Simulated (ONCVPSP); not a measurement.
Input of ONCVPSP 4.0.1:

```
# ATOM AND REFERENCE CONFIGURATION
# atsym  z   nc   nv     iexc    psfile
  Cm 96.00   13    5  -118130      upf
#
#   n    l    f
    1    0    2.00
    2    0    2.00
    2    1    6.00
    3    0    2.00
    3    1    6.00
    3    2   10.00
    4    0    2.00
    4    1    6.00
    4    2   10.00
    4    3   14.00
    5    0    2.00
    5    1    6.00
    5    2   10.00
    5    3    7.00
    6    0    2.00
    6    1    6.00
    6    2    1.00
    7    0    1.50
#
# PSEUDOPOTENTIAL AND OPTIMIZATION
# lmax
    3
#
#   l,   rc,      ep,       ncon, nbas, qcut
    0    2.25    0.00    3    7    6.10
    1    2.45    0.00    4    7    6.00
    2    2.95    0.00    4    7    3.70
    3    1.50    0.00    4    9   10.10
#
# LOCAL POTENTIAL
# lloc, lpopt,  rc(5),   dvloc0
    4    5    1.20   -1.00
#
# VANDERBILT-KLEINMAN-BYLANDER PROJECTORs
# l, nproj, debl
    0    2    2.40
    1    2    3.80
    2    3    1.70
    3    2    2.90
#
# MODEL CORE CHARGE
# icmod, fcfact, rcfact
    0    0.00    0.00
#
# LOG DERIVATIVE ANALYSIS
# epsh1, epsh2, depsh
   -4.00    5.00    0.02
#
# OUTPUT GRID
# rlmax, drl
    6.00    0.01
#
# TEST CONFIGURATIONS
# ncnf
    4
# nvcnf
#   n    l    f
    5
    5    3    7.00
    6    0    2.00
    6    1    6.00
    6    2    1.00
    7    0    2.00
#
    5
    5    3    7.00
    6    0    2.00
    6    1    6.00
    6    2    1.00
    7    0    1.00
#
    5
    5    3    7.00
    6    0    2.00
    6    1    6.00
    6    2    1.00
    7    0    0.00
#
    5
    5    3    7.00
    6    0    2.00
    6    1    6.00
    6    2    0.00
    7    0    2.00
#
```

Run as:
```bash
oncvpsp.x < Cm.dat > Cm.out
```

Functional and relativity: Wu-Cohen, scalar-relativistic.

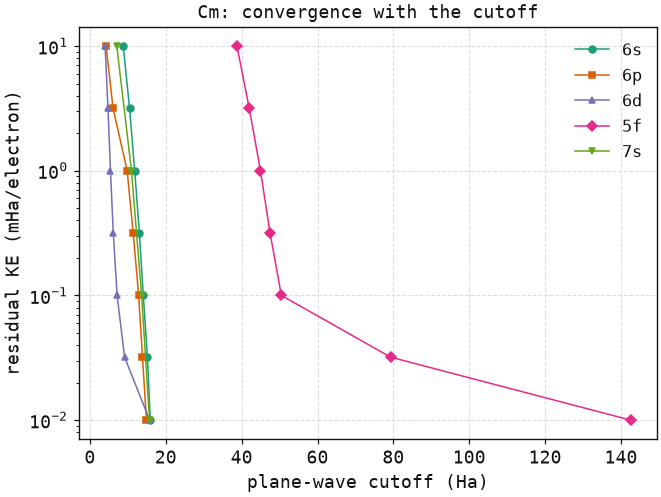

Residual kinetic energy of the pseudo-waves (the first of each channel, and further valence shells) beyond the plane-wave cutoff, as the generator prints it.

Question: Read the cutoffs for an error of 1 mHa per electron.

Answer: 5f: 45 Ha; 6s: 12 Ha; 7s: 11 Ha; 6p: 9.8 Ha; 6d: 5.4 Ha.

Question: Which cutoffs does the potential need for its occupied states?

Answer: 45 Ha for 1 mHa and 50 Ha for 0.1 mHa per electron. The first is set by 5f.

Question: Which wave is the hardest at 1 mHa per electron, and which settings govern it?

Answer: 5f, with rc = 1.50 bohr and qcut = 10.1 1/bohr. The optimisation minimises, but can't always remove, the kinetic energy above qcut²/2 = 51.0 Ha, and a larger rc would as a rule soften the wave at some cost in transferability.

The potential isn't sound: its ghost test gives GHOST(-) flagged for s at -173.0 eV; GHOST(+) flagged for p at 23.0 eV, d at 153.6 eV.

Time and hardware: the ONCVPSP run behind this needed 8.9 s (wall time) on one thread (processor not recorded).
